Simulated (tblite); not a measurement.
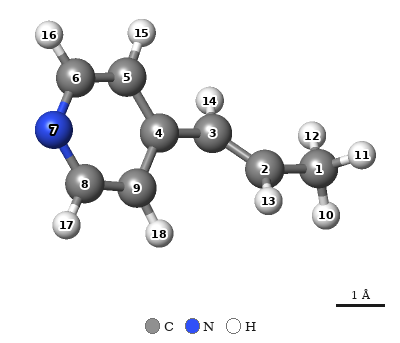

C₈H₉N, before the relaxation. The picture is a ball-and-stick view, seen from a free direction.

Computed with GFN2-xTB geometry optimisation, gas phase in tblite.

```xyz
18

C    -3.2584   -0.3572   -0.3080
C    -1.7890   -0.3836   -0.5007
C    -0.9078    0.1852    0.3594
C     0.5415    0.1796    0.1759
C     1.2846    1.2796    0.5989
C     2.6593    1.2450    0.4494
N     3.3431    0.1943   -0.0504
C     2.6125   -0.8721   -0.4145
C     1.2299   -0.9391   -0.3194
H    -3.6606   -1.3756   -0.2311
H    -3.7406    0.1327   -1.1673
H    -3.5645    0.1841    0.5993
H    -1.4362   -0.9042   -1.3697
H    -1.2813    0.7277    1.2234
H     0.8053    2.1735    1.0036
H     3.2750    2.0927    0.7612
H     3.1754   -1.7138   -0.8045
H     0.7029   -1.8426   -0.6239
```

### Predict the outcome.

The largest moves after the best rigid fit, 0.67 Å, are those of H13 and H14. Largest moves by element: H 0.67 Å, C 0.25 Å, N 0.10 Å. Among the contacts that change: C6–N7 1.350 → 1.323 Å, C2–C3 1.356 → 1.331 Å, N7–C8 1.343 → 1.323 Å, C2–H13 1.073 → 1.081 Å. Bond angles that change, for instance: C2–C3–C4 124.3° → 126.6°. Among other motions, torsion angles change about C3–C4 by about 35°. After 91 geometry steps the energy has fallen by 2.50 kcal/mol.

Final geometry:

```xyz
18

C    -3.2709   -0.3898   -0.2557
C    -1.7931   -0.5312   -0.3605
C    -0.9206    0.3196    0.1752
C     0.5300    0.2317    0.1068
C     1.3080    1.2276    0.7044
C     2.6868    1.1410    0.6425
N     3.3313    0.1544    0.0414
C     2.6024   -0.7921   -0.5277
C     1.2196   -0.8052   -0.5274
H    -3.7005   -1.2774    0.2091
H    -3.7097   -0.2990   -1.2497
H    -3.5439    0.4843    0.3305
H    -1.4542   -1.3940   -0.9176
H    -1.2973    1.1744    0.7250
H     0.8359    2.0571    1.2099
H     3.3129    1.8979    1.0980
H     3.1633   -1.5828   -1.0099
H     0.6913   -1.6103   -1.0127
```

The end point in the same view:

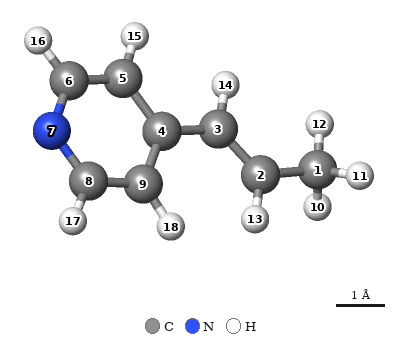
